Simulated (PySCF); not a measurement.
```json
{"atom": "Mo", "x (Å)": "-0.0008", "y (Å)": "0.0000", "z (Å)": "0.0004"}
{"atom": "O", "x (Å)": "0.0104", "y (Å)": "-0.0177", "z (Å)": "1.7002"}
{"atom": "O", "x (Å)": "1.5985", "y (Å)": "0.0102", "z (Å)": "-0.5769"}
{"atom": "O", "x (Å)": "-0.8079", "y (Å)": "1.3925", "z (Å)": "-0.5472"}
{"atom": "O", "x (Å)": "-0.8002", "y (Å)": "-1.3851", "z (Å)": "-0.5765"}
```

Geometry: GFN2-xTB.

These are results of PBE0/x2c-SVPall-2c Mo:us-x2c-SVPall-2c, SCF density, gas phase, X2C in PySCF 2.14.0, not measurements.

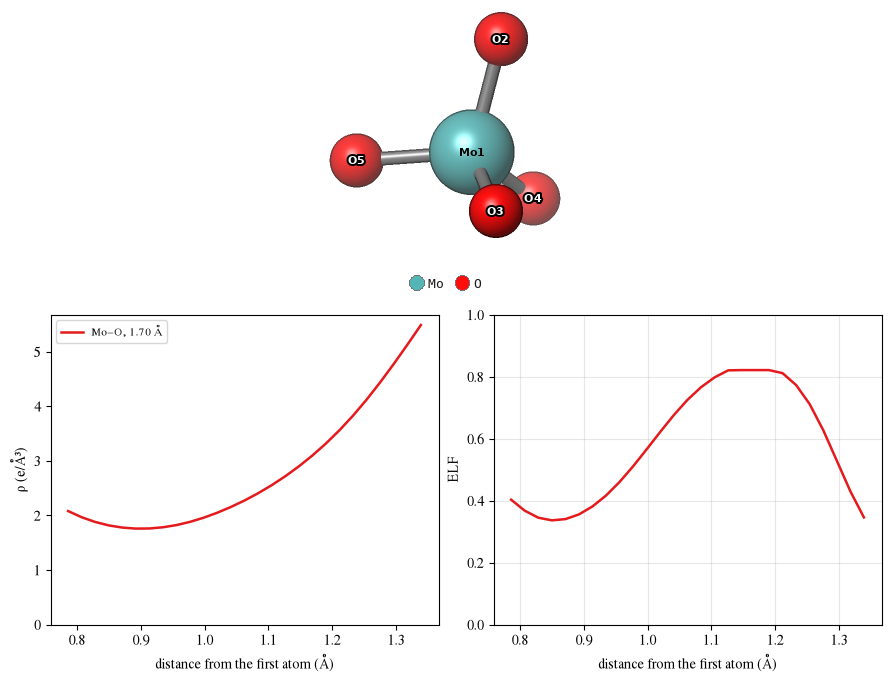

MoO4 (SMILES [O]=[Mo-2](=[O])(=[O])=[O]) (charge −2). Total electron density and ELF along straight lines between neighbouring atoms. The curves leave out the atomic cores. The structure is drawn too.

What can be read from the curves?

Answer. Mo–O (1.70 Å): ρ is about 1.8 e/Å³ halfway; the ELF peaks at about 0.80 in the valence shell of O, 0.6 Å from its nucleus, and drops to about 0.35 between the two atoms.

The PySCF run behind this (5 atoms in its input) took 51 s (wall time) on one thread of Intel Xeon 6975P-C, with a peak memory of 0.91 GiB. The host was shared with other jobs.
